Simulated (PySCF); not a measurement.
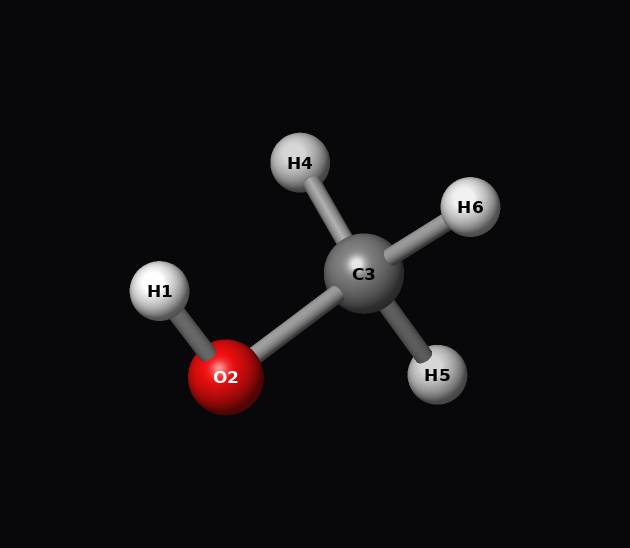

Numbered structure. Computed geometry: PBE0-D4/def2-TZVP optimisation. No frequency run is at hand to confirm it as a minimum.

### What is the geometry at C3?

C3 has 4 neighbours (O2 at 1.41, H4 at 1.10, H5 at 1.09, H6 at 1.10 Å); the arrangement is tetrahedral.

### What is the geometry at O2?

O2 has 2 neighbours (H1 at 0.96, C3 at 1.41 Å); the arrangement is bent.

Time and hardware: the PBE0-D4/def2-TZVP relaxation behind this (6 atoms in its input) needed 12 s on 4 threads of Arm Neoverse V1. The host was shared, so the time is rough.
